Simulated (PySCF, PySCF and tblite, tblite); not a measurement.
# C₆H₁₄Si: a path driven as ring inversion, and NMR exchange

How fast is ring inversion in C₆H₁₄Si (`[SiH3]C1CCCCC1`), and when do the exchanging lines merge?

Computed with tblite 0.8.0 (tight binding) and PySCF 2.14.0 (DFT, with response routines of our own); each step states its level. Atoms count from 0 throughout.

### Step 1. The starting structure

21 atoms, charge 0, multiplicity 1; geometry from: force field or distance geometry start.

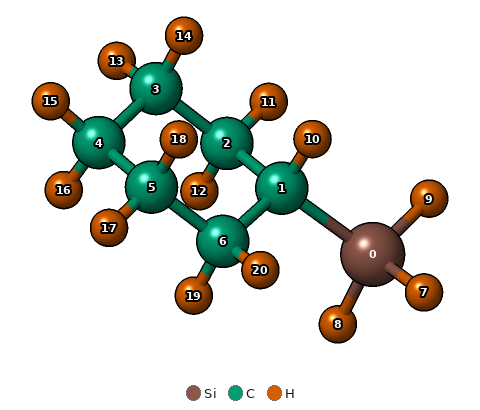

The starting geometry (silicon brown, carbon teal, hydrogen orange), atoms numbered.

### Step 2. GFN2-xTB relaxation, start minimum

The job: settings as JSON, then the geometry in Å.

```
{"job": {"xc": "GFN2-xTB", "basis": "xTB", "kind": "relax"}, "charge": 0, "multiplicity": 1}
Si    -2.653100    -0.123800     0.666000
C     -0.938900    -0.103300    -0.149600
C     -0.225700     1.259500    -0.032100
C      1.129900     1.266600    -0.728800
C      2.026200     0.147600    -0.175700
C      1.346700    -1.214000    -0.289800
C     -0.012100    -1.218000     0.396000
H     -3.290700    -1.443000     0.467100
H     -2.530000     0.142100     2.123600
H     -3.513600     0.927600     0.051000
H     -1.115300    -0.312100    -1.206500
H     -0.860500     2.041200    -0.489200
H     -0.110400     1.543100     1.029200
H      1.622400     2.228700    -0.576200
H      0.992600     1.138400    -1.799200
H      2.968900     0.137500    -0.726700
H      2.277000     0.358500     0.868500
H      1.993100    -1.983500     0.163500
H      1.228700    -1.478300    -1.337800
H      0.136100    -1.099400     1.488200
H     -0.480100    -2.198400     0.257800
```

On the command line:

```sh
> OMP_NUM_THREADS=1 python ens_run.py task.json out
```

One launch serves the whole session.

The log of the run:

```text
step      E/eV     max force
  0    -591.29535    0.672
  1    -591.32294    0.302
  2    -591.33129    0.236
  3    -591.33737    0.224
  4    -591.34181    0.240
  5    -591.34516    0.134
  6    -591.34769    0.152
  7    -591.34971    0.128
  8    -591.35105    0.103
  9    -591.35199    0.075
 10    -591.35297    0.104
 11    -591.35414    0.106
 12    -591.35535    0.131
 13    -591.35632    0.097
 14    -591.35696    0.071
 15    -591.35740    0.063
 16    -591.35773    0.050
 17    -591.35798    0.042
 18    -591.35817    0.042
 19    -591.35834    0.042
 20    -591.35847    0.026
 21    -591.35856    0.023
 22    -591.35863    0.018
 23    -591.35869    0.022
 24    -591.35875    0.018
 25    -591.35880    0.013
 26    -591.35883    0.011
 27    -591.35885    0.012
 28    -591.35887    0.014
 29    -591.35888    0.009
 30    -591.35889    0.006
 31    -591.35890    0.006
 32    -591.35891    0.009
 33    -591.35892    0.009
 34    -591.35892    0.006
 35    -591.35893    0.007
 36    -591.35894    0.005
 37    -591.35894    0.005
 38    -591.35895    0.005
 39    -591.35895    0.004
 40    -591.35895    0.004
 41    -591.35896    0.004
 42    -591.35896    0.003
```

Gain 0.064 eV; displacement 0.04 Å root mean square.

### Step 3. Relaxed scan, ring torsion 4 driven

The job: settings as JSON, then the geometry in Å.

```
{"job": {"xc": "GFN2-xTB", "basis": "xTB", "coordinate": [["t", [4, 5, 6, 1], 1.0]], "kind": "drive"}, "charge": 0, "multiplicity": 1}
Si    -2.642203    -0.119715     0.664231
C     -0.924899    -0.110462    -0.163654
C     -0.235514     1.247201    -0.025670
C      1.119890     1.249398    -0.728415
C      2.016642     0.152954    -0.162422
C      1.339660    -1.207104    -0.298840
C     -0.016270    -1.201807     0.402803
H     -3.264883    -1.430777     0.470388
H     -2.496962     0.143863     2.097617
H     -3.476206     0.920799     0.059366
H     -1.051177    -0.309259    -1.235288
H     -0.867864     2.032165    -0.447704
H     -0.089409     1.474150     1.033661
H      1.600418     2.223370    -0.607706
H      0.972902     1.079896    -1.798294
H      2.975986     0.147390    -0.685039
H      2.212421     0.355054     0.893607
H      1.976942    -1.985370     0.128102
H      1.197620    -1.435686    -1.358326
H      0.134922    -1.029555     1.471663
H     -0.490935    -2.179562     0.289448
```

The log of the run:

```text
point  coordinate     E/eV
  0     44.400     -591.30255
  1     30.300     -591.17100
  2     15.800     -591.01768
  3      0.700     -590.89877
  4    -14.600     -590.86417
  5    -29.600     -590.91882
  6    -44.200     -591.01405
  7    -58.200     -591.08490
```

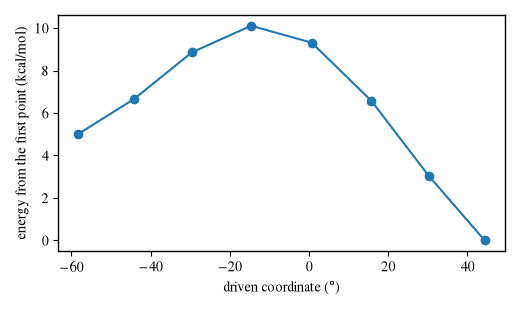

Energy along the scan.

### Step 4. Relaxed scan, ring torsion 1 driven

The job: settings as JSON, then the geometry in Å.

```
{"job": {"xc": "GFN2-xTB", "basis": "xTB", "coordinate": [["t", [1, 2, 3, 4], 1.0]], "kind": "drive"}, "charge": 0, "multiplicity": 1}
Si    -2.344320    -0.206522     1.055904
C     -1.049373    -0.029452    -0.333004
C     -0.243837     1.268904    -0.171915
C      1.098460     1.164767    -0.887545
C      1.986871     0.124237    -0.194977
C      1.146843    -1.000424     0.422783
C     -0.106494    -1.243518    -0.408084
H     -3.200934    -1.359111     0.769065
H     -1.671208    -0.410086     2.341076
H     -3.149105     1.014540     1.123279
H     -1.582467     0.027816    -1.289133
H     -0.821116     2.105956    -0.569936
H     -0.057375     1.479440     0.883955
H      1.600115     2.134641    -0.895402
H      0.923975     0.879556    -1.927261
H      2.686871    -0.292365    -0.922231
H      2.577667     0.603717     0.588161
H      0.849403    -0.733619     1.438600
H      1.741899    -1.913874     0.485921
H     -0.617244    -2.143485    -0.057459
H      0.192869    -1.428129    -1.443167
```

The log of the run:

```text
point  coordinate     E/eV
  0    -53.800     -591.07782
  1    -40.100     -590.98129
  2    -26.000     -590.88911
  3    -11.600     -590.84130
  4      3.000     -590.86685
  5     17.500     -591.00371
  6     31.500     -591.16210
  7     44.900     -591.29180
  8     57.700     -591.33953
```

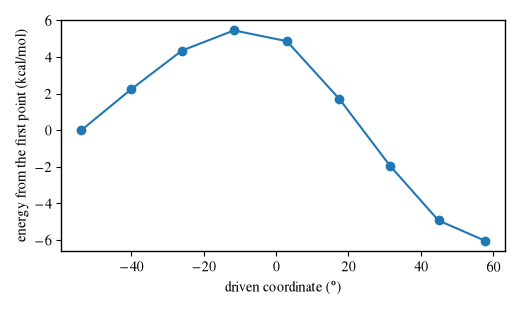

Energy along the scan.

### Step 5. Nudged elastic band, leg 1

The job: settings as JSON, then the geometry in Å.

```
{"job": {"xc": "GFN2-xTB", "basis": "xTB", "kind": "neb"}, "charge": 0, "multiplicity": 1}
Si    -2.642203    -0.119715     0.664231
C     -0.924899    -0.110462    -0.163654
C     -0.235514     1.247201    -0.025670
C      1.119890     1.249398    -0.728415
C      2.016642     0.152954    -0.162422
C      1.339660    -1.207104    -0.298840
C     -0.016270    -1.201807     0.402803
H     -3.264883    -1.430777     0.470388
H     -2.496962     0.143863     2.097617
H     -3.476206     0.920799     0.059366
H     -1.051177    -0.309259    -1.235288
H     -0.867864     2.032165    -0.447704
H     -0.089409     1.474150     1.033661
H      1.600418     2.223370    -0.607706
H      0.972902     1.079896    -1.798294
H      2.975986     0.147390    -0.685039
H      2.212421     0.355054     0.893607
H      1.976942    -1.985370     0.128102
H      1.197620    -1.435686    -1.358326
H      0.134922    -1.029555     1.471663
H     -0.490935    -2.179562     0.289448
```

The log of the run:

```text
image   E - E0 / eV
  0       0.0000
  1       0.1594
  2       0.4167
  3       0.4921
  4       0.3555
  5       0.2611
  6       0.2348
```

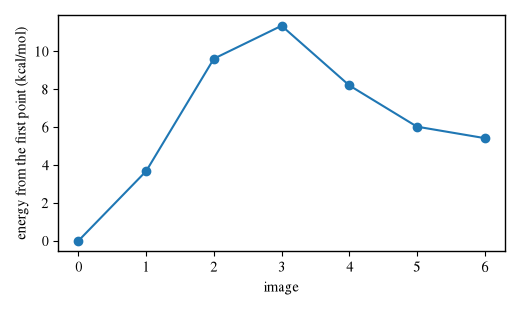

Energy along the band.

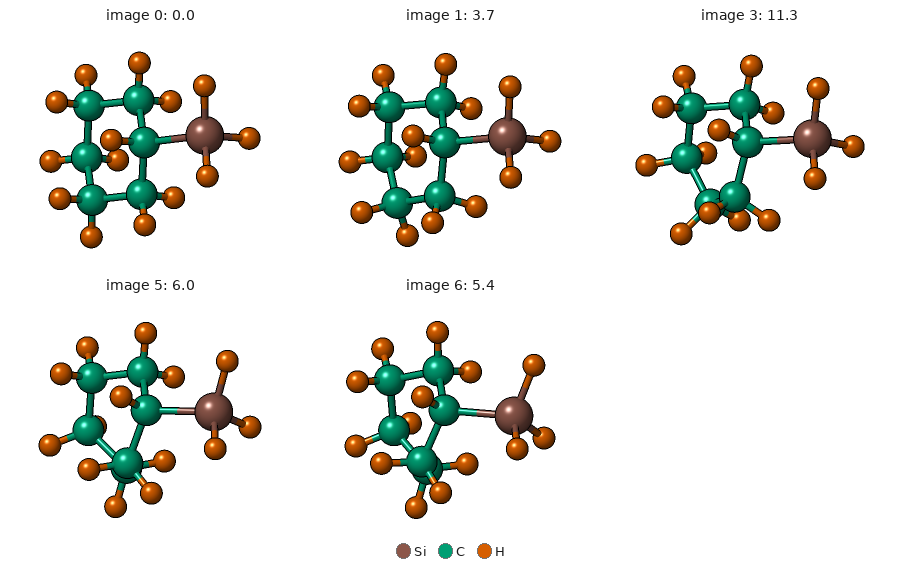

Images along the band, with energies in kcal/mol.

### Step 6. Saddle search, leg 1

The job: settings as JSON, then the geometry in Å.

```
{"job": {"xc": "GFN2-xTB", "basis": "xTB", "kind": "saddle"}, "charge": 0, "multiplicity": 1}
Si    -2.596821    -0.090562     0.798168
C     -0.983993    -0.036750    -0.219686
C     -0.188529     1.236695     0.047761
C      1.051467     1.227699    -0.834402
C      2.044787     0.199490    -0.305669
C      1.401174    -1.130484     0.138898
C     -0.127680    -1.303341    -0.015651
H     -3.251731    -1.382893     0.586985
H     -2.292093     0.068821     2.221443
H     -3.475419     0.996508     0.361725
H     -1.262525     0.004990    -1.280331
H     -0.809597     2.106815    -0.176972
H      0.106742     1.296821     1.096720
H      1.528266     2.211206    -0.852810
H      0.759014     0.981422    -1.857222
H      2.803032     0.008554    -1.065767
H      2.559763     0.637426     0.553722
H      1.648859    -1.278853     1.189881
H      1.879846    -1.948495    -0.406179
H     -0.472397    -1.835093     0.876287
H     -0.322166    -1.969978    -0.856901
```

The log of the run:

```text
step      E/eV     max force
  0    -590.86687   0.0597
  1    -590.86479   0.0571
  2    -590.86508   0.0278
  3    -590.86512   0.0316
  4    -590.86521   0.0022
lowest wavenumbers (cm-1): -219.7 24.9 127.0 197.8 237.2 328.5
```

Point group C1; 1 imaginary mode, 220i cm⁻¹, carried by C5, H17, H18, C6. Steps downhill from it reached both ends.

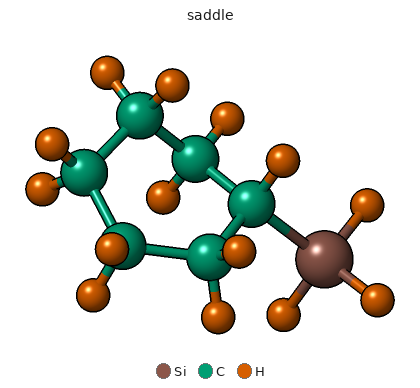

The saddle point.

### Step 7. Nudged elastic band, leg 2

The job: settings as JSON, then the geometry in Å.

```
{"job": {"xc": "GFN2-xTB", "basis": "xTB", "kind": "neb"}, "charge": 0, "multiplicity": 1}
Si    -2.344320    -0.206522     1.055904
C     -1.049373    -0.029452    -0.333004
C     -0.243837     1.268904    -0.171915
C      1.098460     1.164767    -0.887545
C      1.986871     0.124237    -0.194977
C      1.146843    -1.000424     0.422783
C     -0.106494    -1.243518    -0.408084
H     -3.200934    -1.359111     0.769065
H     -1.671208    -0.410086     2.341076
H     -3.149105     1.014540     1.123279
H     -1.582467     0.027816    -1.289133
H     -0.821116     2.105956    -0.569936
H     -0.057375     1.479440     0.883955
H      1.600115     2.134641    -0.895402
H      0.923975     0.879556    -1.927261
H      2.686871    -0.292365    -0.922231
H      2.577667     0.603717     0.588161
H      0.849403    -0.733619     1.438600
H      1.741899    -1.913874     0.485921
H     -0.617244    -2.143485    -0.057459
H      0.192869    -1.428129    -1.443167
```

The log of the run:

```text
image   E - E0 / eV
  0       0.0000
  1       0.1247
  2       0.2819
  3       0.1875
  4      -0.0351
  5      -0.1555
  6      -0.2182
```

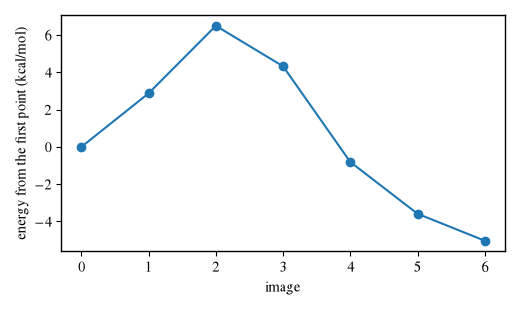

Energy along the band.

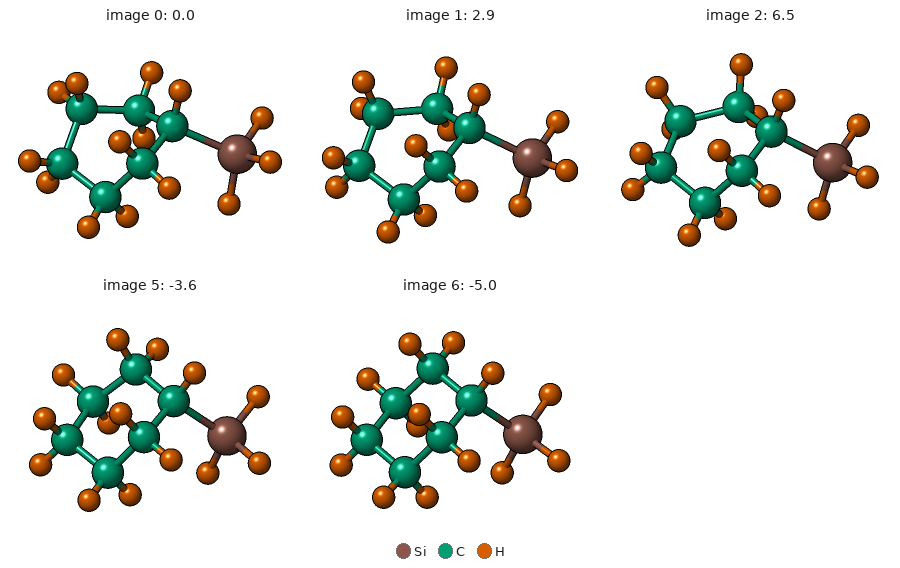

Images along the band, with energies in kcal/mol.

### Step 8. Saddle search, leg 2

The job: settings as JSON, then the geometry in Å.

```
{"job": {"xc": "GFN2-xTB", "basis": "xTB", "kind": "saddle"}, "charge": 0, "multiplicity": 1}
Si    -2.232562    -0.191135     1.130210
C     -1.068846    -0.114444    -0.385047
C     -0.358901     1.260192    -0.445007
C      1.182154     1.316360    -0.563936
C      1.950792     0.008700    -0.325937
C      1.124778    -1.017754     0.432886
C     -0.117600    -1.314128    -0.389842
H     -3.063033    -1.392727     1.031022
H     -1.448526    -0.239943     2.366371
H     -3.074368     1.006709     1.153145
H     -1.691891    -0.212315    -1.281080
H     -0.778855     1.825817    -1.279666
H     -0.628755     1.819306     0.454405
H      1.533638     2.061221     0.152847
H      1.451358     1.691147    -1.553521
H      2.230102    -0.427690    -1.288070
H      2.875313     0.221404     0.214557
H      0.845561    -0.632648     1.414313
H      1.713237    -1.926924     0.578740
H     -0.637027    -2.194919    -0.003567
H      0.193431    -1.546229    -1.412824
```

The log of the run:

```text
step      E/eV     max force
  0    -590.84222   0.0340
  1    -590.84265   0.0689
  2    -590.84215   0.0181
  3    -590.84291   0.0214
  4    -590.84335   0.0301
  5    -590.84346   0.0067
  6    -590.84347   0.0014
lowest wavenumbers (cm-1): -202.6 33.5 131.3 213.6 244.7 337.5
```

Point group C1; 1 imaginary mode, 203i cm⁻¹, carried by C3, C2, H13, H12. Steps downhill from it reached both ends.

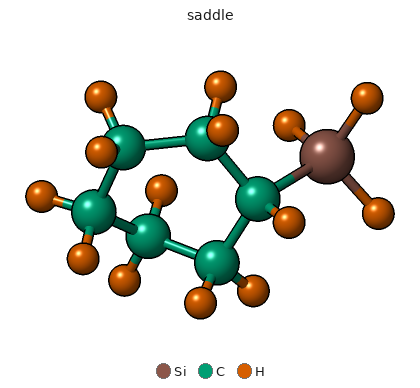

The saddle point.

### Step 9. Shieldings, start: BP86/pcSseg-1 in methanol

The job: settings as JSON, then the geometry in Å.

```
{"job": {"kind": "nmr", "xc": "BP86", "basis": "pcSseg-1", "solvent": "methanol", "pop": false}, "charge": 0, "multiplicity": 1}
Si    -2.642203    -0.119715     0.664231
C     -0.924899    -0.110462    -0.163654
C     -0.235514     1.247201    -0.025670
C      1.119890     1.249398    -0.728415
C      2.016642     0.152954    -0.162422
C      1.339660    -1.207104    -0.298840
C     -0.016270    -1.201807     0.402803
H     -3.264883    -1.430777     0.470388
H     -2.496962     0.143863     2.097617
H     -3.476206     0.920799     0.059366
H     -1.051177    -0.309259    -1.235288
H     -0.867864     2.032165    -0.447704
H     -0.089409     1.474150     1.033661
H      1.600418     2.223370    -0.607706
H      0.972902     1.079896    -1.798294
H      2.975986     0.147390    -0.685039
H      2.212421     0.355054     0.893607
H      1.976942    -1.985370     0.128102
H      1.197620    -1.435686    -1.358326
H      0.134922    -1.029555     1.471663
H     -0.490935    -2.179562     0.289448
```

The log of the run:

```text
coarse grid: 16824 points
cycle   1  E = -526.3694856877  dE =  3.640e-01  |g| = 6.290e-01  |ddm| = 4.043e+00
cycle   2  E = -526.1631199546  dE =  2.064e-01  |g| = 1.087e+00  |ddm| = 1.697e+00
cycle   3  E = -526.4806397501  dE = -3.175e-01  |g| = 9.174e-02  |ddm| = 1.194e+00
cycle   4  E = -526.4825706539  dE = -1.931e-03  |g| = 2.638e-02  |ddm| = 1.251e-01
cycle   5  E = -526.4827016182  dE = -1.310e-04  |g| = 1.332e-02  |ddm| = 3.252e-02
cycle   6  E = -526.4827447060  dE = -4.309e-05  |g| = 1.668e-03  |ddm| = 1.322e-02
cycle   7  E = -526.4827454336  dE = -7.276e-07  |g| = 3.841e-04  |ddm| = 2.372e-03
final grid: 154384 points
cycle   8  E = -526.5426264880  dE = -7.524e-05  |g| = 6.198e-03  |ddm| = 3.964e-02
cycle   9  E = -526.5426071764  dE =  1.931e-05  |g| = 1.045e-02  |ddm| = 1.538e-02
cycle  10  E = -526.5426359855  dE = -2.881e-05  |g| = 7.403e-04  |ddm| = 1.013e-02
cycle  11  E = -526.5426361411  dE = -1.556e-07  |g| = 2.541e-04  |ddm| = 9.192e-04
cycle  12  E = -526.5426360579  dE =  8.321e-08  |g| = 7.731e-05  |ddm| = 2.737e-04
cycle  13  E = -526.5426360594  dE = -1.463e-09  |g| = 1.108e-05  |ddm| = 8.931e-05
cycle  14  E = -526.5426360594  dE = -3.763e-11  |g| = 3.490e-06  |ddm| = 2.050e-05
converged SCF energy = -526.5426360594

GIAO shielding tensors (ppm)
atom      isotropic    diamagn.    paramagn.     s11        s22        s33       span
  0 Si     397.761     881.211    -483.450    363.473    367.090    462.719     99.247
  1 C      153.912     250.508     -96.596    146.988    153.894    160.854     13.866
  2 C      146.855     248.802    -101.947    137.688    148.614    154.265     16.578
  3 C      148.356     247.436     -99.080    140.898    150.431    153.740     12.843
  4 C      150.226     247.927     -97.701    144.810    150.816    155.051     10.242
  5 C      148.347     247.435     -99.088    140.881    150.424    153.736     12.856
  6 C      146.853     248.814    -101.961    137.692    148.617    154.251     16.558
  7 H       27.957      29.329      -1.373     24.594     25.898     33.378      8.784
  8 H       28.201      29.606      -1.406     25.067     26.765     32.769      7.701
  9 H       27.957      29.329      -1.372     24.594     25.897     33.379      8.786
 10 H       30.553      33.007      -2.454     27.531     29.478     34.648      7.117
 11 H       29.768      31.463      -1.695     24.379     29.478     35.448     11.069
 12 H       30.455      32.535      -2.080     26.506     30.096     34.761      8.255
 13 H       29.756      29.408       0.349     25.113     27.807     36.350     11.237
 14 H       30.294      31.141      -0.847     26.863     28.475     35.545      8.682
 15 H       29.816      28.835       0.981     25.241     27.662     36.546     11.304
 16 H       30.323      30.921      -0.597     27.217     28.162     35.590      8.373
 17 H       29.757      29.411       0.345     25.113     27.808     36.349     11.236
 18 H       30.294      31.143      -0.849     26.864     28.474     35.543      8.679
 19 H       30.455      32.541      -2.085     26.509     30.097     34.761      8.252
 20 H       29.769      31.470      -1.702     24.379     29.479     35.448     11.070
```

Run time: 37 s. Hardware: 1 thread of Intel Xeon Platinum 8175M at 2.50GHz, shared host; peak memory 0.91 GiB.

In short: HOMO -6.45 eV, LUMO 0.17 eV; dipole 1.01 D.

(Continued in part 2 of 2.)
